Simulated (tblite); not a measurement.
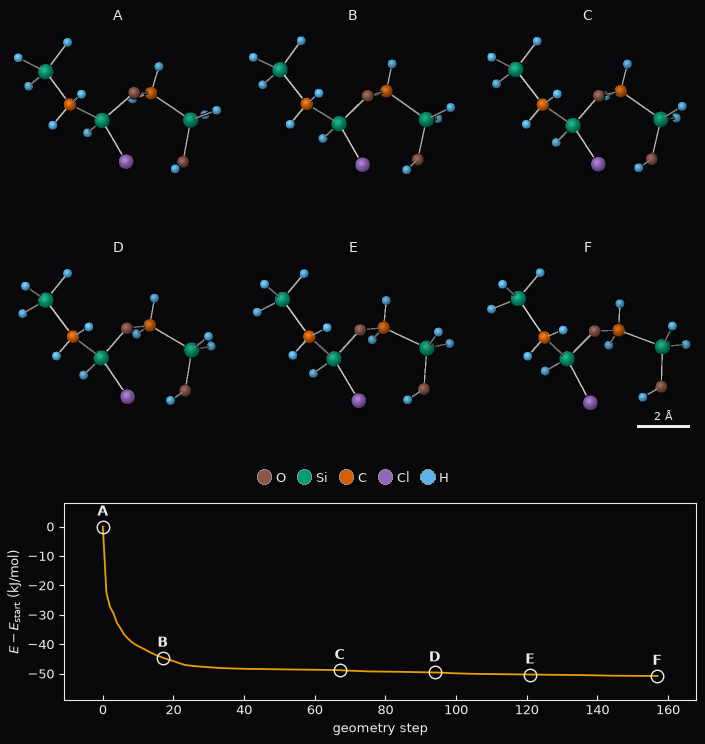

Frames of a relaxation of C2H11ClO2Si3, marked on the history of the run. The picture is a ball-and-stick view, seen at a tilt.

The calculation used GFN2-xTB geometry optimisation, gas phase (tblite 0.8.0). 

> Describe the path.

The atom that moves furthest after the best rigid fit is an H atom (1.01 Å). By element the largest moves are H 1.01 Å, O 0.75 Å, Cl 0.74 Å, Si 0.53 Å, C 0.44 Å. Among the contacts that change: O–Si 1.683 → 1.601 Å, C–Si 1.833 → 1.899 Å, C–Si 1.884 → 1.919 Å, H–Si 1.489 → 1.461 Å. Bond angles that change, for instance: C–O–Si 119.5° → 133.1°, O–Si–C 114.0° → 104.1°, Si–C–Si 106.1° → 114.2°. Among other motions, groups turn about O–Si by about 25°, O–Si by about 20°. The energy falls by 50.8 kJ/mol in 157 geometry steps. From step 0 to 17: an H atom moves most (0.23 Å), energy −44.6 kJ/mol. From step 17 to 67: an O atom moves most (0.23 Å), energy −4.23 kJ/mol. From step 67 to 94: an H atom moves most (0.31 Å), energy −0.79 kJ/mol. From step 94 to 121: the Cl atom moves most (0.33 Å), energy −0.71 kJ/mol. From step 121 to 157: an O atom moves most (0.29 Å), energy −0.47 kJ/mol.

The GFN2-xTB geometry optimisation behind this (19 atoms in its input) took 2.4 s of wall time on one thread of Intel Xeon at 2.7 GHz, with a peak memory of 0.18 GiB. The host was shared with other jobs, which can slow a run.
